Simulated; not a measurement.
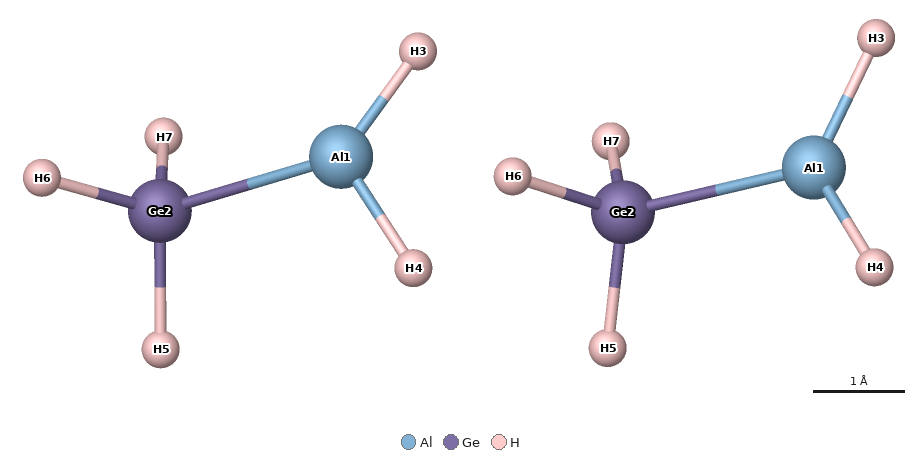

Two geometries of AlGeH5, drawn at one scale. One is the start of a relaxation, the other its converged end. The picture is a ball-and-stick view, seen at a tilt.

Computed with RKS PBE0-D4/def2-SVP. (no spin polarisation; force threshold 0.015 eV/Å; at most 40 steps)

Which of the two is the end point?

The right one is the relaxed one. The run was meant to prepare an end point of a later path (torsion) calculation, from a guessed geometry; whether the relaxed structure still is that end point isn't judged here. The atom that moves furthest after the best rigid fit is Al1 (0.26 Å). By element the largest moves are Al 0.26 Å, H 0.20 Å, Ge 0.07 Å. Among the contacts that change: Al1–H3 1.502 → 1.592 Å, Ge2–H7 1.581 → 1.544 Å, Al1–H4 1.568 → 1.592 Å, Ge2–H5 1.562 → 1.544 Å. Among the angles between lasting bonds that change: Ge2–Al1–H4 114.3° → 120.4°, Al1–Ge2–H7 108.1° → 113.0°, H3–Al1–H4 114.9° → 119.2°. After 4 geometry steps the energy has fallen by 31.8 kJ/mol. The largest force component goes from 1.3 to 0.013 eV/Å. The run took 14 s on 1 thread of Arm Neoverse V1 (shared host), peak memory 0.15 GiB.
